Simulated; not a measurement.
# The band structure of 1T-ZnBr₂ bilayer

1T-ZnBr₂ bilayer; a = 3.745 Å in the plane. The plot shows bands taken from a PBE calculation by the program (a plane-wave cutoff of 420 eV and 18 × 18 × 1 k-points). Zero is the top of the valence band.

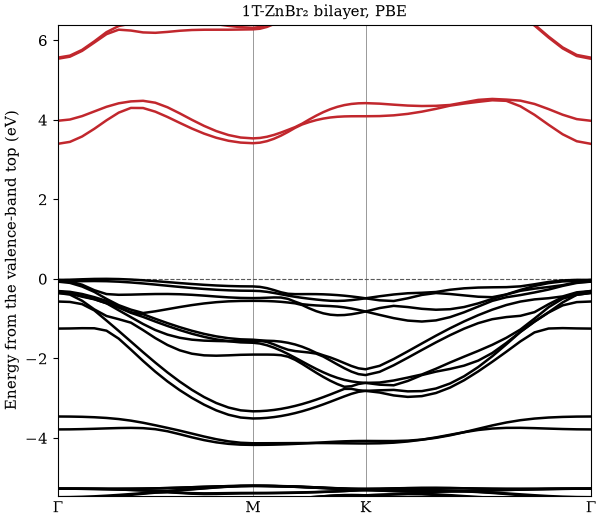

## Questions

1. Where on the path does the valence band peak?
2. Where does the lowest empty state lie?
3. Is the gap on this path direct, and how large is it?

## Answers

1. Between Γ and M (about 25 % of the way from Γ).
2. At Γ.
3. Indirect, 3.39 eV; the smallest vertical gap is 3.42 eV.

Gaps from PBE tend to fall short of measured ones, often by a third or more. Spin–orbit coupling isn't included.

The run (SCF, bands and DOS, PBE-D3(BJ), ZnBr2, 6 atoms, k-mesh 18×18×1, cutoff 420 eV) took 34 s on 4 threads of AMD EPYC (Zen 3), shared host.
